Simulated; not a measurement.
# Which axis? Three views of CsPbCl₃

CsPbCl₃ in the tetragonal space group P4/mbm, with a = 7.774 Å and c = 5.696 Å. This is the relaxed structure, by PBEsol.

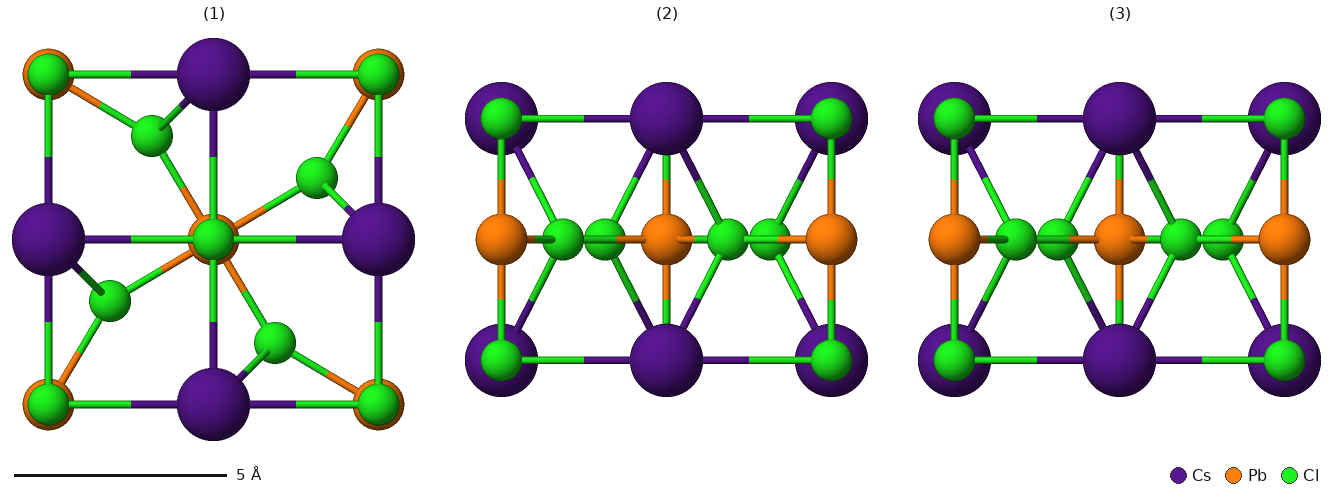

## Questions

1. Which panel looks down c?

## Answers

1. Panel (1). Down c the outline of a tetragonal cell is a square, 7.77 Å on a side. The other two show rectangles of 7.77 by 5.70 Å.

Atoms that lie behind one another merge in such a view: the 27 balls drawn show at 13 places down a, 13 places down b and 13 places down c.

The structure was constructed for the calculation and doesn't come from an experiment.

Cost of the run (cell relaxation, PBEsol, CsPbCl3, 10 atoms, k-mesh 6×6×6, cutoff 420 eV): 92 s of wall time on 4 threads of Intel Xeon Platinum 8375C at 2.90GHz (Ice Lake), shared host.
